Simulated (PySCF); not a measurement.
# Geometry relaxation of C$_{4}$H$_{12}$Cl$_{4}$O$_{2}$Si (part 1 of 2)

- system: C$_{4}$H$_{12}$Cl$_{4}$O$_{2}$Si (trans-Si(OMe2)2Cl4)
- method: PBE0-D3(BJ)/def2-SVP geometry optimisation, gas phase (PySCF 2.14.0)

It belongs to a series of runs on one base structure; here: trans, OMe2.

Figures and captions count atoms from 1; PySCF's output counts them from 0.

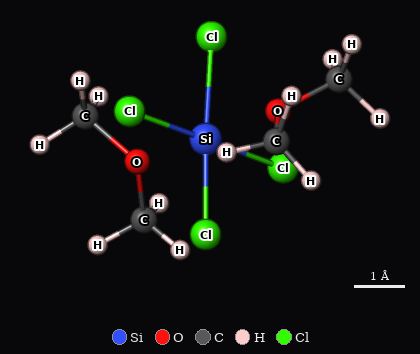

**Figure 1.** The starting structure (ball-and-stick view, seen at a tilt). Sticks are drawn by distance; a stretched bond gets none, so the picture shows separate pieces. Bond lengths as drawn: Cl–Si 2.03 to 2.26 Å, C–H 1.02 to 1.19 Å and C–O 1.44 to 1.50 Å.

**The input**
```
{"job": {"xc": "PBE0", "basis": "def2-SVP", "d3": "d3bj", "grid": 1, "maxiter": 40, "shake": 0.03, "kind": "geom"}, "charge": 0, "multiplicity": 1}
Si     0.060680    -0.148780     0.009220
O      0.235160    -0.099550     2.072360
C     -0.469770     0.833830     2.910370
C      1.409260    -0.791930     2.705060
H     -1.275170     1.210700     2.358720
H      0.253340     1.674580     3.198860
H     -0.721080     0.321670     3.842030
H      2.173560    -0.101910     2.959560
H      0.927430    -1.271220     3.677790
H      1.654410    -1.557750     2.041670
O     -0.279170    -0.093780    -2.049140
C      0.379120     0.879630    -2.910130
C     -1.346560    -0.827630    -2.749470
H      1.135710     1.330600    -2.354570
H     -0.372030     1.618790    -3.212350
H      0.743500     0.423240    -3.805160
H     -2.109150    -0.192740    -2.993390
H     -0.877670    -1.307020    -3.603670
H     -1.582960    -1.652170    -2.012000
Cl     2.065380     0.020660    -0.264250
Cl    -2.190020    -0.121040     0.249230
Cl    -0.037840     2.031590    -0.020020
Cl     0.081150    -2.190140    -0.072450
```

The first line tells a small driver script what to run in PySCF; the rest is the geometry in Å.

Launch command:
```bash
OMP_NUM_THREADS=2 python <driver script> task.json out
```

**What the program printed**
```
step   0  E = -2438.54414354  max force = 0.094733
step   1  E = -2438.57663095  max force = 0.031488
step   2  E = -2438.55673429  max force = 0.038707
step   3  E = -2438.57414828  max force = 0.024318
step   4  E = -2438.57912554  max force = 0.020258
step   5  E = -2438.58530193  max force = 0.006247
step   6  E = -2438.58175072  max force = 0.015332
step   7  E = -2438.58541640  max force = 0.006435
step   8  E = -2438.58611700  max force = 0.006249
step   9  E = -2438.58621926  max force = 0.002146
step  10  E = -2438.58627946  max force = 0.001090
step  11  E = -2438.58631785  max force = 0.000622
step  12  E = -2438.58632006  max force = 0.000290
optimisation converged
```

**Trajectory as extended XYZ (Å, eV, eV/Å), 13 frames, from step=0 to step=12**
```
23
Properties=species:S:1:pos:R:3:forces:R:3 step=0 energy=-66356.16602
Si    0.0607   -0.1488    0.0092   -2.8801   2.1627   0.1280
O     0.2352   -0.0995    2.0724    1.2393  -0.6494  -0.1185
C    -0.4698    0.8338    2.9104    3.5041   0.0833   1.0653
C     1.4093   -0.7919    2.7051   -4.8714   0.3470   2.4750
H    -1.2752    1.2107    2.3587   -1.6048   0.5528  -0.8913
H     0.2533    1.6746    3.1989   -0.9023  -0.7726  -0.4808
H    -0.7211    0.3217    3.8420   -0.4945  -0.1999   0.0652
H     2.1736   -0.1019    2.9596    1.0314   0.9148   0.0861
H     0.9274   -1.2712    3.6778    1.2281   0.8485  -1.7320
H     1.6544   -1.5577    2.0417    0.8328  -1.4035  -1.3284
O    -0.2792   -0.0938   -2.0491    0.0406   0.1461  -1.1095
C     0.3791    0.8796   -2.9101   -2.7204  -0.7997   0.2930
C    -1.3466   -0.8276   -2.7495    3.7049  -2.5335   2.9056
H     1.1357    1.3306   -2.3546    1.5666   0.9110   1.0814
H    -0.3720    1.6188   -3.2123   -0.0312   0.2667   0.1022
H     0.7435    0.4232   -3.8052    0.5445  -0.8414  -0.7488
H    -2.1092   -0.1927   -2.9934   -2.5298   1.8762  -0.6141
H    -0.8777   -1.3070   -3.6037    0.0639  -0.0335  -0.5763
H    -1.5830   -1.6522   -2.0120   -0.3907   0.9483  -0.8396
Cl    2.0654    0.0207   -0.2642    2.1326  -0.1985  -0.2085
Cl   -2.1900   -0.1210    0.2492    0.8683  -0.1916   0.0735
Cl   -0.0378    2.0316   -0.0200   -0.2562   0.1111   0.1836
Cl    0.0811   -2.1901   -0.0725   -0.0757  -1.5450   0.1892
23
Properties=species:S:1:pos:R:3:forces:R:3 step=1 energy=-66357.05004
Si    0.0892   -0.1036    0.0196   -1.6192   1.0386   0.0807
O     0.2387   -0.1222    2.0146    0.4806  -0.2576  -0.3431
C    -0.4715    0.8028    2.8304    0.2701   0.1258   0.2354
C     1.3446   -0.7892    2.6538   -0.7004   0.2965  -0.1410
H    -1.3035    1.1742    2.2231   -0.0408  -0.0397   0.2516
H     0.1877    1.6345    3.1249    0.0307   0.0087  -0.0928
H    -0.8084    0.2773    3.7365   -0.1686  -0.0445  -0.0957
H     2.1129   -0.0423    2.8893    0.2227  -0.1235  -0.0581
H     0.9651   -1.2593    3.5682   -0.0313  -0.0295   0.1452
H     1.6731   -1.5672    1.9576    0.2268   0.1165   0.0648
O    -0.2440   -0.0706   -1.9951   -0.0455  -0.1886  -0.0166
C     0.3713    0.8668   -2.8802   -0.1821  -0.1504   0.1932
C    -1.3040   -0.8099   -2.6276    0.6575   0.0560   0.3396
H     1.1846    1.3511   -2.3313    0.0370  -0.0048  -0.0617
H    -0.3690    1.6166   -3.2013    0.0272   0.0058   0.0545
H     0.7448    0.3093   -3.7530    0.1258   0.0906   0.0258
H    -2.1199   -0.1179   -2.8682   -0.1428  -0.0888  -0.0470
H    -0.8851   -1.2959   -3.5216   -0.0835   0.1129  -0.1031
H    -1.6131   -1.5884   -1.9268   -0.1867   0.0621   0.1035
Cl    2.1668   -0.0868   -0.2852    0.6061   0.6575  -0.0944
Cl   -2.0986   -0.0635    0.3205   -0.0188  -0.7438  -0.2159
Cl   -0.1505    2.0722    0.0340    0.9472  -0.0096  -0.1766
Cl    0.1462   -2.1983   -0.0035   -0.4119  -0.8901  -0.0484
23
Properties=species:S:1:pos:R:3:forces:R:3 step=2 energy=-66356.50863
Si    0.0021   -0.0686    0.0032   -0.5108   0.4467  -0.1642
O     0.2042   -0.0965    1.9595   -0.6324   0.2165  -0.1306
C    -0.4259    0.7829    2.8772   -1.5785  -0.0712  -0.6013
C     1.2945   -0.7538    2.5417    1.9904   0.1193  -1.5487
H    -1.3277    1.2010    2.3664    0.5736  -0.2543   0.3317
H     0.2423    1.5811    3.1593    0.5304   0.5447   0.1551
H    -0.7375    0.1976    3.7602    0.0304   0.1025  -0.1303
H     2.0936    0.0009    2.7429   -0.2403  -0.5303  -0.0878
H     0.9980   -1.2239    3.4384   -0.6395  -0.7383   1.4486
H     1.6537   -1.5286    1.8163   -0.1736   0.6320   0.6159
O    -0.2566   -0.0914   -1.9674    0.3264  -0.2083   0.8217
C     0.3841    0.8350   -2.8152    1.1047   0.2638  -0.3599
C    -1.2817   -0.8387   -2.5867   -0.7987   0.8560  -1.3666
H     1.1946    1.3319   -2.2200   -0.6397  -0.4453  -0.6096
H    -0.3323    1.5949   -3.1716    0.0371  -0.1231   0.0121
H     0.8230    0.2539   -3.6623   -0.1784   0.4475   0.2916
H    -2.1297   -0.1355   -2.8682    0.8096  -0.7383   0.1785
H    -0.8654   -1.3354   -3.4854   -0.0855   0.1750   0.1554
H    -1.6544   -1.5777   -1.9021   -0.0946  -0.4421   0.4573
Cl    2.1299    0.2258   -0.1446    0.7311  -1.5708  -0.3800
Cl   -2.1648   -0.2658    0.1512   -0.1661   1.3837   0.6242
Cl    0.1110    2.1138   -0.0905   -1.6716   0.3289   0.5202
Cl   -0.0977   -2.2135    0.0758    1.2763  -0.3945  -0.2333
23
Properties=species:S:1:pos:R:3:forces:R:3 step=3 energy=-66356.98249
Si    0.0217   -0.0821    0.0066   -0.4753   0.4123  -0.1052
O     0.2159   -0.1096    1.9652   -0.0989  -0.0579  -0.1708
C    -0.4464    0.7980    2.8356   -1.0103   0.0194  -0.3136
C     1.3019   -0.7642    2.5848    1.2505   0.0824  -0.9473
H    -1.3270    1.1949    2.2885    0.4231  -0.1747   0.2763
H     0.2179    1.6119    3.1133    0.3310   0.3131   0.0851
H    -0.7834    0.2416    3.7258    0.0414   0.0353  -0.0877
H     2.0989   -0.0177    2.7933   -0.1620  -0.3495  -0.0643
H     0.9733   -1.2257    3.4966   -0.3980  -0.3831   0.7896
H     1.6730   -1.5458    1.8872   -0.1527   0.4368   0.3337
O    -0.2512   -0.0885   -1.9658    0.0689  -0.0455   0.6074
C     0.3815    0.8440   -2.8229    0.6936   0.2610  -0.2106
C    -1.2809   -0.8326   -2.5914   -0.6768   0.6539  -0.8613
H     1.1913    1.3384   -2.2429   -0.4599  -0.2959  -0.4014
H    -0.3416    1.6010   -3.1681   -0.0030  -0.1045  -0.0078
H     0.8115    0.2746   -3.6754   -0.1227   0.3163   0.2141
H    -2.1239   -0.1380   -2.8631    0.5827  -0.5137   0.1065
H    -0.8665   -1.3189   -3.4937   -0.0686   0.1121   0.1252
H    -1.6489   -1.5826   -1.9054   -0.0322  -0.2699   0.3431
Cl    2.1404    0.1522   -0.3162    0.3398  -1.1350   0.1679
Cl   -2.1352   -0.2357    0.3048   -0.0104   0.8551   0.0016
Cl    0.0760    2.1060    0.0357   -1.0172  -0.0094   0.1344
Cl   -0.0408   -2.2317   -0.0142    0.9572  -0.1585  -0.0148
23
Properties=species:S:1:pos:R:3:forces:R:3 step=4 energy=-66357.11792
Si   -0.0077   -0.0730    0.0189   -0.2988   0.2711   0.0299
O     0.2279   -0.1125    1.9716   -0.3192   0.0443   0.1627
C    -0.4355    0.8051    2.8404   -0.0149  -0.0156   0.0302
C     1.3403   -0.7804    2.5733   -0.0948  -0.1719   0.4253
H    -1.3085    1.1907    2.3065   -0.0088   0.0045  -0.0320
H     0.2435    1.6316    3.1055   -0.0394  -0.0627  -0.0226
H    -0.7598    0.2569    3.7365    0.0204   0.0169   0.0269
H     2.1451   -0.0574    2.7731   -0.0411  -0.0319  -0.0093
H     1.0045   -1.2561    3.5135   -0.0734   0.1356  -0.1671
H     1.6855   -1.5476    1.8741   -0.0458   0.0278   0.1199
O    -0.2501   -0.0717   -1.9608    0.3068  -0.0297  -0.0395
C     0.3732    0.8538   -2.8519    0.1000  -0.0475   0.1642
C    -1.2818   -0.8214   -2.5976   -0.1160  -0.1408  -0.0807
H     1.1689    1.3629   -2.3041    0.0615   0.0161   0.0902
H    -0.3657    1.5894   -3.2032   -0.0126  -0.0259   0.0125
H     0.7991    0.2900   -3.6951   -0.0172   0.0268  -0.0117
H    -2.1083   -0.1487   -2.8776    0.0646  -0.0319   0.0157
H    -0.8601   -1.3096   -3.4886    0.0338   0.0113   0.0016
H    -1.6468   -1.5748   -1.8922    0.0913   0.0282  -0.0520
Cl    2.1466   -0.0106   -0.0399    0.0963   0.3909  -1.0417
Cl   -2.1871   -0.1153    0.1370    0.1855  -0.0046   0.5609
Cl   -0.1243    2.1108    0.0112    0.2380  -0.2958  -0.0010
Cl    0.0582   -2.2226    0.0276   -0.1164  -0.1151  -0.1826
23
Properties=species:S:1:pos:R:3:forces:R:3 step=5 energy=-66357.28599
Si    0.0077   -0.0794    0.0133   -0.3213   0.2343  -0.0263
O     0.2280   -0.1174    1.9705   -0.0035   0.0646   0.0171
C    -0.4454    0.8060    2.8259    0.0307   0.0503   0.0571
C     1.3299   -0.7811    2.5944   -0.0664  -0.0466   0.2121
H    -1.3106    1.1895    2.2792   -0.0068   0.0084  -0.0154
H     0.2316    1.6326    3.0944   -0.0260  -0.0614  -0.0098
H    -0.7812    0.2632    3.7211    0.0231   0.0015   0.0171
H     2.1317   -0.0581    2.8027   -0.0065   0.0061  -0.0066
H     0.9758   -1.2483    3.5307   -0.0201   0.0985  -0.1527
H     1.6855   -1.5530    1.9073   -0.0150   0.0017  -0.0050
O    -0.2507   -0.0765   -1.9624    0.1034  -0.0752   0.0440
C     0.3772    0.8604   -2.8374    0.0270  -0.0176   0.0813
C    -1.2831   -0.8227   -2.6033   -0.0755  -0.0610   0.0089
H     1.1712    1.3598   -2.2786    0.0483   0.0084   0.0571
H    -0.3598    1.6017   -3.1801   -0.0164  -0.0245   0.0029
H     0.8055    0.3096   -3.6873   -0.0134   0.0007  -0.0185
H    -2.1099   -0.1499   -2.8771    0.0241  -0.0003  -0.0021
H    -0.8619   -1.3039   -3.4981    0.0151  -0.0021   0.0046
H    -1.6448   -1.5812   -1.9019    0.0789   0.0230   0.0006
Cl    2.1505   -0.0099   -0.2193   -0.0346   0.1794  -0.2455
Cl   -2.1588   -0.1237    0.2632    0.1506  -0.0844   0.0766
Cl   -0.1043    2.1015   -0.0042    0.1934  -0.2183   0.0637
Cl    0.0732   -2.2296    0.0254   -0.0895  -0.0855  -0.1610
23
Properties=species:S:1:pos:R:3:forces:R:3 step=6 energy=-66357.18936
Si   -0.0119   -0.1076    0.0028   -0.2749   0.2131   0.0567
O     0.2200   -0.1020    1.9581    0.0642  -0.4024   0.0825
C    -0.4376    0.8297    2.8169   -0.2441  -0.0639   0.0652
C     1.3225   -0.7496    2.5848    0.0870  -0.0998  -0.0868
H    -1.3129    1.2126    2.2817    0.0659  -0.0390   0.0897
H     0.2455    1.6526    3.0661    0.0221   0.0181   0.0028
H    -0.7580    0.2946    3.7229    0.0371  -0.0380   0.0024
H     2.1256   -0.0208    2.7753   -0.0192  -0.0435  -0.0190
H     0.9695   -1.1937    3.5225   -0.0196  -0.0607   0.1139
H     1.6750   -1.5347    1.9072   -0.0098   0.0266   0.0267
O    -0.2568   -0.0945   -1.9595    0.0796   0.2759   0.1566
C     0.3871    0.8532   -2.8056    0.0301   0.1156  -0.0095
C    -1.2816   -0.8386   -2.6100   -0.2227   0.0943  -0.1535
H     1.1763    1.3395   -2.2216   -0.0565  -0.0375  -0.0361
H    -0.3441    1.6014   -3.1459   -0.0082  -0.0086  -0.0287
H     0.8265    0.3149   -3.6599   -0.0161   0.0493   0.0253
H    -2.1119   -0.1661   -2.8853    0.0995  -0.0486   0.0071
H    -0.8533   -1.3145   -3.5050    0.0134   0.0109   0.0290
H    -1.6374   -1.5986   -1.9110    0.0099  -0.0213  -0.0126
Cl    2.1237   -0.0148   -0.2915    0.0364  -0.0682  -0.0034
Cl   -2.1654   -0.1726    0.2843    0.0651   0.0495   0.0012
Cl   -0.0630    2.0564    0.2089    0.0215   0.1312  -0.7884
Cl    0.0196   -2.2571   -0.1578    0.2394  -0.0529   0.4789
```

Cost: the PBE0-D3(BJ)/def2-SVP geometry optimisation behind this (23 atoms in its input) took 6.9 min on 2 threads of Intel Xeon Platinum 8259CL, with a peak memory of 1.5 GiB. The host was shared with other jobs, which can slow a run.
